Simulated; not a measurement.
## Electronic structure of C2H3Al2 (SMILES [AlH2][C]1=[CH][Al]1) (doublet) in real space

```xyz
7

C     0.7751   -0.6662    2.7294
C     0.3750   -1.5190    3.5728
Al    0.1825   -2.6155    1.6889
Al    1.2521    0.1433    1.0311
H     0.1581   -1.8120    4.5959
H     0.1397    1.0154    0.3293
H     2.7722    0.0628    0.6146
```

Geometry: B3LYP-D3(BJ)/def2-SVP.

All numbers below come from isolated molecule in a Gaussian basis; Kohn-Sham density functional theory, functional PBE0.

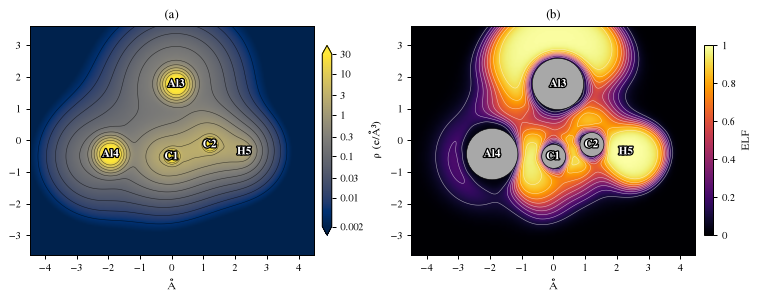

Figure 1. (a) total electron density; (b) electron localisation function on the plane of atoms Al3, C1 and Al4. Grey discs cover the atomic cores in the ELF map.

Describe what can be read from this map.

Answer.
- The plane passes through C, Al and H nuclei.
- C–C (1.26 Å): ρ is about 2.6 e/Å³ halfway; the ELF peaks at about 0.90 between the atoms (a short, multiple covalent bond).
- C–Al (1.94 Å): the density is about 0.66 e/Å³ at the midpoint; the ELF peaks at about 0.95 in the valence shell of C, 0.7 Å from its nucleus, and is about 0.80 at the midpoint.
- C–H (1.09 Å): ρ is about 2 e/Å³ halfway; the ELF climbs to about 1 towards the hydrogen, as it does in any bond to H: an ordinary covalent bond to hydrogen.
- C–Al (2.19 Å): the density is about 0.42 e/Å³ at the midpoint; the ELF peaks at about 0.80 in the valence shell of C, 0.8 Å from its nucleus, and is about 0.65 at the midpoint.
- The ELF also peaks beside Al3, away from the bonds: non-bonding electrons, paired or unpaired.

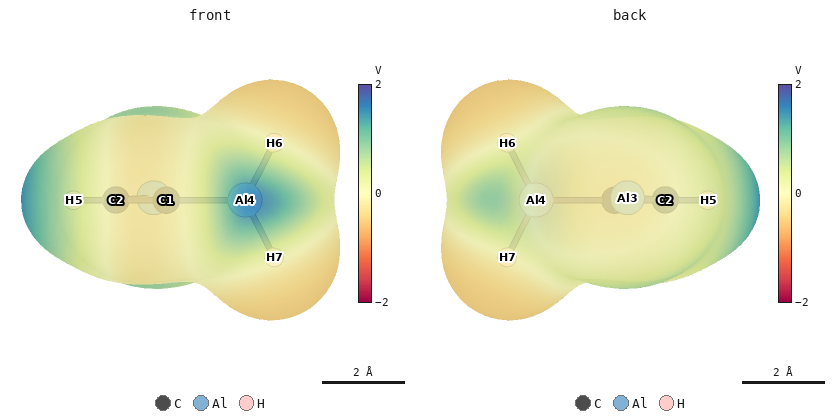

Figure 2. The molecular electrostatic potential painted on the density surface at 0.001 e/bohr³, seen from the front and from behind; red is negative and blue positive.

Describe the electrostatic potential map.

Answer. The most negative region (about −0.5 V) lies over H6 and H7, the most positive (about +1.6 V) over Al4.

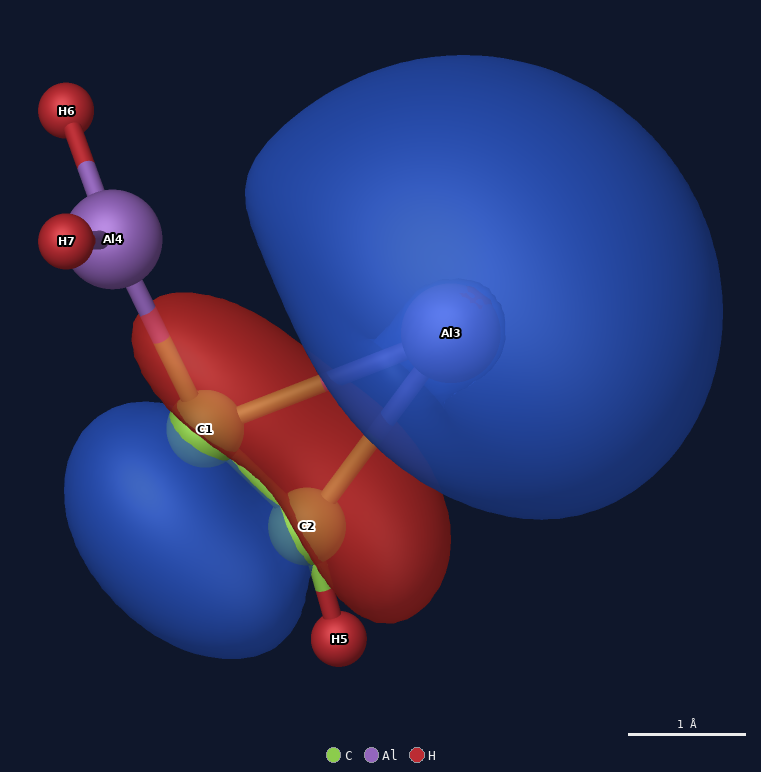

Figure 3. One frontier orbital at ±0.06 Å⁻³ᐟ² (red and blue are the two phases), seen at an oblique angle.

Which orbital is it: HOMO (β) or LUMO (β)?

Answer. The HOMO (β), at −6.53 eV. Its weight (Hirshfeld) is mainly on Al3 (about 75 %), C2 (about 10 %) and C1 (about 10 %).

Timing: the run behind this (7 atoms in its input) took 19 s on one thread of Intel Xeon Platinum 8259CL (Skylake/Cascade Lake). Launch command: `dft run input.yaml --threads 1 --pin off --max-ram 2610MiB --events-out events.jsonl --progress --plain --runs-dir runs`. The host was shared, so the time is rough. The program was a development build.
